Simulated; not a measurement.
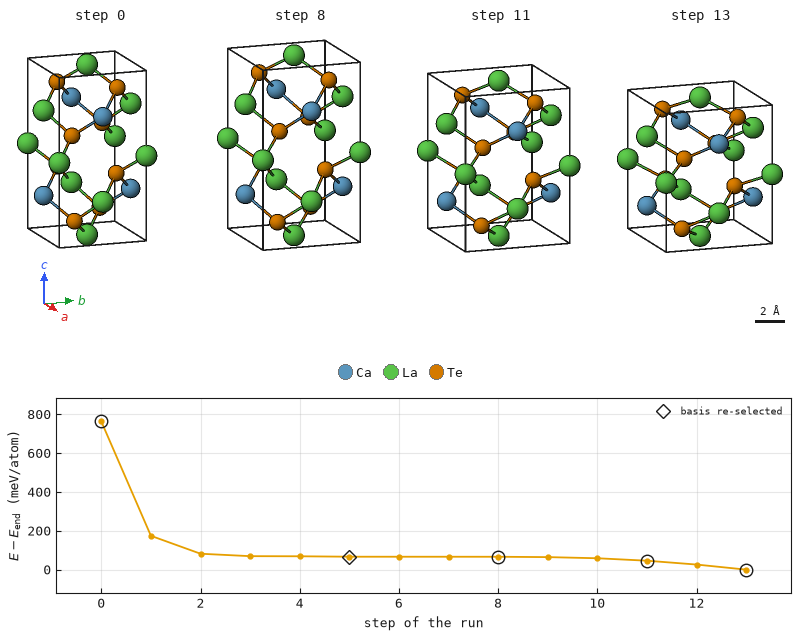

Frames of a relaxation of solid CaLa2Te4 (built on the MnGa2S4-82 type type), marked on the history of the run. A ball-and-stick model of the conventional cell (2 times the calculation's cell), seen slightly off an axis. Lengths and directions refer to the drawn axes.

All numbers below come from DFT, PBEsol, plane waves, PAW. (plane-wave cutoff 420 eV; k-point mesh 6 × 6 × 6; occupations fermi dirac; smearing width 0.03 eV; no spin polarisation; cell and atoms relaxed; force threshold 0.01 eV/Å; at most 120 steps)

**What happens along the run?**

The run was cut off at its time limit before the relaxation converged, so the last structure is only a point on the way. The energy falls by 763 meV per atom in 12 accepted moves (13 points after the start). The largest force component goes from 3.6 to 0.11 eV/Å. The pressure goes from 19.24 to −1.18 GPa. The SCF was repeated once at an unchanged geometry on a basis and grid sized afresh for the cell, which shifted the energy by 2.2 meV per atom at most. The largest moves relative to the cell, 0.19 Å, are those of Te atoms. La and Ca stay in place. The volume changes by +20.7 %, with a = b 6.414 → 7.810 Å (+21.8 %), c 12.101 → 9.852 Å (−18.6 %). Some distances before and after: La–Te 2.687 → 3.095 Å, Ca–Te 2.844 → 3.052 Å. Bond angles that change, for instance: Te–La–Te 115.2° → 137.7°, Te–La–Te 107.8° → 128.5°, Ca–Te–La 110.0° → 127.8°. The space group stays I-4 (No. 82). From step 0 to 8: Te atoms move most (0.19 Å), volume +31.8 %, energy −697 meV per atom. From step 8 to 11: Te atoms move most (0.07 Å), volume −1.0 %, energy −20.3 meV per atom. From step 11 to 13: Te atoms move most (0.06 Å), volume −7.5 %, energy −45.9 meV per atom.

```json
{"step": "0", "E − E(0), meV/atom": "0.00", "largest force component, eV/Å": "3.6095", "pressure, GPa": "19.24", "volume, Å³/atom": "35.557", "note": ""}
{"step": "1", "E − E(0), meV/atom": "-588.95", "largest force component, eV/Å": "0.8312", "pressure, GPa": "6.09", "volume, Å³/atom": "40.027", "note": ""}
{"step": "2", "E − E(0), meV/atom": "-681.17", "largest force component, eV/Å": "0.2870", "pressure, GPa": "1.18", "volume, Å³/atom": "43.118", "note": ""}
{"step": "3", "E − E(0), meV/atom": "-693.74", "largest force component, eV/Å": "0.1060", "pressure, GPa": "0.22", "volume, Å³/atom": "46.193", "note": ""}
{"step": "4", "E − E(0), meV/atom": "-694.36", "largest force component, eV/Å": "0.0068", "pressure, GPa": "0.01", "volume, Å³/atom": "46.232", "note": ""}
{"step": "5", "E − E(0), meV/atom": "-696.59", "largest force component, eV/Å": "0.0067", "pressure, GPa": "0.10", "volume, Å³/atom": "46.232", "note": "same geometry, new basis"}
{"step": "6", "E − E(0), meV/atom": "-696.69", "largest force component, eV/Å": "0.0027", "pressure, GPa": "0.02", "volume, Å³/atom": "46.492", "note": ""}
{"step": "7", "E − E(0), meV/atom": "-696.74", "largest force component, eV/Å": "0.0048", "pressure, GPa": "-0.03", "volume, Å³/atom": "46.693", "note": ""}
{"step": "8", "E − E(0), meV/atom": "-696.84", "largest force component, eV/Å": "0.0070", "pressure, GPa": "-0.09", "volume, Å³/atom": "46.875", "note": ""}
{"step": "9", "E − E(0), meV/atom": "-698.64", "largest force component, eV/Å": "0.0273", "pressure, GPa": "-0.46", "volume, Å³/atom": "47.635", "note": ""}
{"step": "10", "E − E(0), meV/atom": "-704.52", "largest force component, eV/Å": "0.0300", "pressure, GPa": "-0.73", "volume, Å³/atom": "47.428", "note": ""}
{"step": "11", "E − E(0), meV/atom": "-717.15", "largest force component, eV/Å": "0.0393", "pressure, GPa": "-0.94", "volume, Å³/atom": "46.387", "note": ""}
{"step": "12", "E − E(0), meV/atom": "-736.93", "largest force component, eV/Å": "0.0625", "pressure, GPa": "-1.07", "volume, Å³/atom": "44.799", "note": ""}
{"step": "13", "E − E(0), meV/atom": "-763.06", "largest force component, eV/Å": "0.1081", "pressure, GPa": "-1.18", "volume, Å³/atom": "42.927", "note": ""}
```

The PBEsol relaxation behind this (7 atoms in its input) was stopped at its time limit after 5.8 min of wall time on 4 threads of Arm Neoverse V1, with a peak memory of 1.1 GiB. Command: `dft run input.yaml --threads 4 --pin off --max-ram 4608MiB --backend cpu --events-out ev --progress --plain --runs-dir out`. The host was shared with other jobs. The program was a development build.
